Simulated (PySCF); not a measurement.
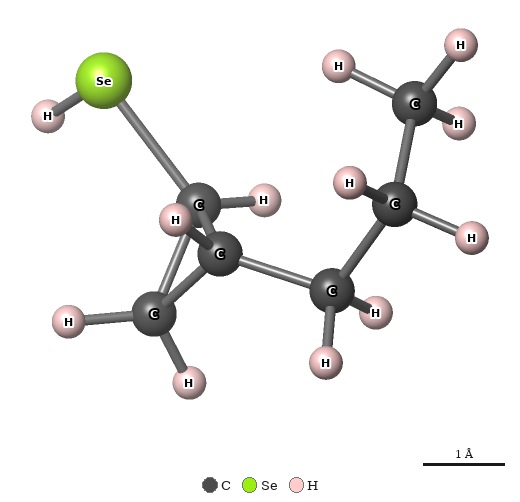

This is the input geometry for a relaxation of C₆H₁₂Se. A ball-and-stick model, seen at a tilt.

The start comes from GFN2-xTB.

These are results of PBE0-D3(BJ)/def2-SVP geometry optimisation, gas phase in PySCF 2.14.0, density-fitted response routines, not measurements.

```xyz
19

C     2.1395    0.3722   -0.2695
C     1.6631   -0.9787    0.2493
C     0.2104   -1.2748   -0.1297
C    -0.7524   -0.2962    0.4993
C    -2.1708   -0.1949    0.0287
C    -1.2057    0.9133   -0.2599
Se   -1.3436    2.6121    0.6814
H     3.1816    0.5341   -0.0044
H     1.5505    1.1802    0.1597
H     2.0508    0.4185   -1.3529
H     2.3002   -1.7671   -0.1575
H     1.7592   -1.0047    1.3373
H     0.1010   -1.2454   -1.2163
H    -0.0448   -2.2847    0.2041
H    -0.5995   -0.1664    1.5661
H    -2.4846   -0.8093   -0.8027
H    -2.9413   -0.0320    0.7677
H    -0.8552    1.0412   -1.2769
H    -2.5877    3.0105    0.0599
```

> Where does the relaxation end?

The atom that moves furthest after the best rigid fit is H19 (0.17 Å). Largest moves by element: H 0.17 Å, Se 0.13 Å, C 0.06 Å. Near-neighbour distances that change, for instance: Se7–H19 1.447 → 1.473 Å, C6–Se7 1.947 → 1.922 Å, C1–H10 1.088 → 1.102 Å, C5–H16 1.080 → 1.095 Å. Bond angles that change, for instance: C1–C2–C3 112.6° → 114.6°. Over 6 geometry steps the energy falls by 1.45 kcal/mol. The largest force component goes from 0.57 to 0.016 eV/Å. The run took about 110 core-seconds on a shared host.

The structure at the end:

```xyz
19

C     2.1345    0.3914   -0.3108
C     1.6595   -0.9448    0.2407
C     0.2057   -1.2837   -0.0791
C    -0.7964   -0.3332    0.5274
C    -2.1889   -0.2131   -0.0144
C    -1.2134    0.9085   -0.2104
Se   -1.3390    2.5413    0.7952
H     3.1982    0.5595   -0.0835
H     1.5697    1.2367    0.1115
H     2.0198    0.4340   -1.4064
H     2.3012   -1.7522   -0.1512
H     1.7971   -0.9606    1.3365
H     0.0614   -1.3091   -1.1743
H    -0.0162   -2.3039    0.2791
H    -0.7127   -0.2242    1.6158
H    -2.4481   -0.8052   -0.8978
H    -3.0075   -0.0626    0.6936
H    -0.7953    1.0406   -1.2124
H    -2.4590    3.1081    0.0241
```

After the run, drawn alike:

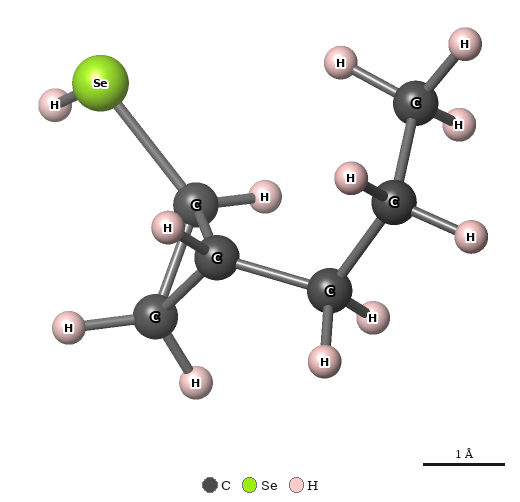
